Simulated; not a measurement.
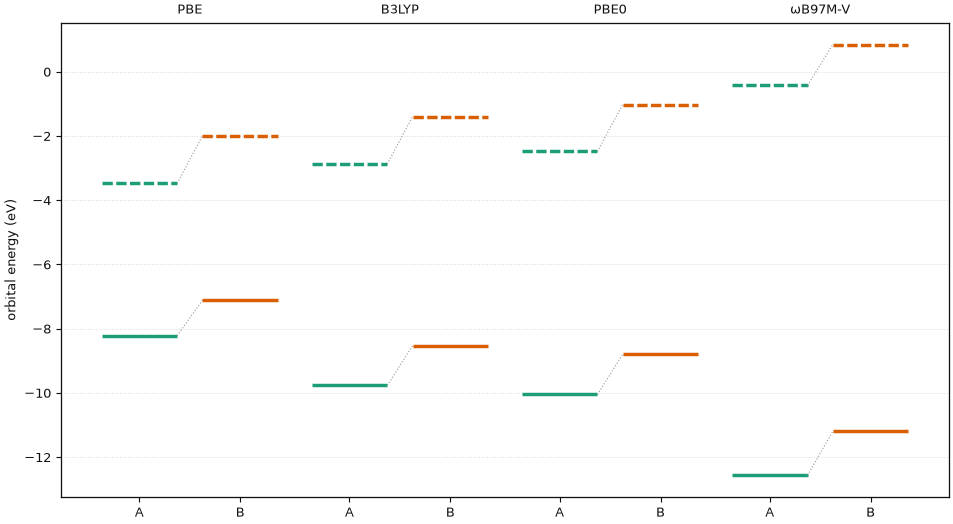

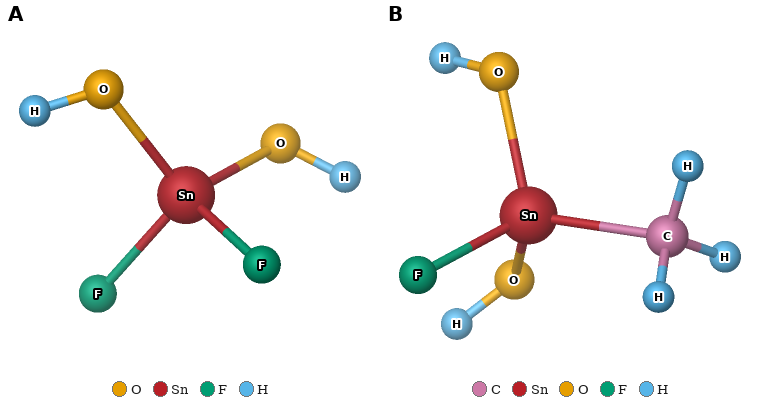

One change: A, SnH₂O₂F₂ (SMILES [OH][Sn]([OH])([F])[F]), becomes B, CH₅FO₂Sn (SMILES [CH3][Sn]([OH])([OH])[F]). F on Sn is replaced by CH₃. HOMO (solid) and LUMO (dashed) computed in def2-TZVPP at PBE0-D4/def2-TZVP geometries, both minima by their frequencies, gas phase. Empty levels above zero depend strongly on the basis.

Question: What does the change do to HOMO and LUMO?

Answer: PBE: the HOMO rises by 1.10 eV, the LUMO rises by 1.48 eV, and the separation goes from 4.74 to 5.12 eV. B3LYP: the HOMO rises by 1.23 eV, the LUMO rises by 1.48 eV, and the separation goes from 6.89 to 7.14 eV. PBE0: the HOMO rises by 1.25 eV, the LUMO rises by 1.46 eV, and the separation goes from 7.57 to 7.78 eV. ωB97M-V: the HOMO rises by 1.36 eV, the LUMO rises by 1.27 eV, and the separation goes from 12.14 to 12.05 eV.

Question: Do the functionals agree on the effect?

Answer: They agree on the direction for both levels; the HOMO shift lies between 1.10 and 1.36 eV and the LUMO shift between 1.27 and 1.48 eV, while the separations themselves differ by up to 7.4 eV between functionals.

Note: core potentials past krypton; spin-orbit coupling is left out, and with Sn it can shift these values.
